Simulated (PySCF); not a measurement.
```xyz
13

C    -1.2932    1.0788    0.1026
C    -0.6135   -0.0931   -0.1352
C    -1.1324   -1.3322    0.1584
C     0.7920    0.0038   -0.7047
C     1.7411    0.1635    0.4263
S     2.6828    1.4536    0.6587
H    -2.2889    1.0676    0.5076
H    -0.8543    2.0358   -0.1113
H    -0.5852   -2.2365   -0.0357
H    -2.1105   -1.4304    0.5931
H     1.0269   -0.9166   -1.2453
H     0.8749    0.8531   -1.3830
H     1.7559   -0.6467    1.1509
```

Geometry: GFN2-xTB.

Method: UKS B3LYP, pcH-1 on C H S, non-relativistic, mean-field spin-orbit, GIAO in PySCF 2.14.0, density-fitted response routines.

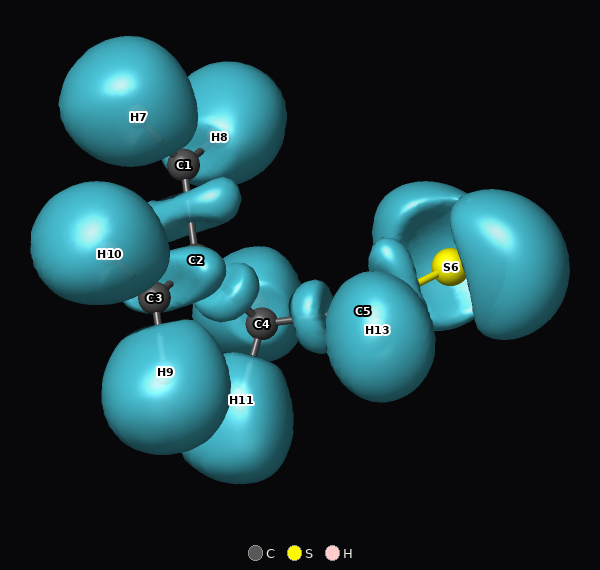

C$_{5}$H$_{7}$S (SMILES [CH2]C(=C)CC=S) (doublet). Isosurface of the electron localisation function at 0.8 (cyan), seen at a tilt. Only the valence region is drawn (cores and ρ < 0.01 e/Å³ removed).

Q: Describe the localisation domains.

A: The ELF exceeds this value in four regions between bonded C–C atoms (shared pairs), one region between bonded C–S atoms (shared pairs), seven regions around hydrogen nuclei and one ring or bowl of non-bonding electrons around S.

Values along some short contacts:
C–C (1.38 Å): the ELF peaks at about 0.95 between the atoms (a covalent bond). C–S (1.61 Å): the ELF peaks at about 0.90 between the atoms (a covalent bond).

Time and hardware: the PySCF run behind this (13 atoms in its input) took 37 s on one thread of Arm Neoverse V2, with a peak memory of 0.89 GiB. The host was shared, so the time is rough.
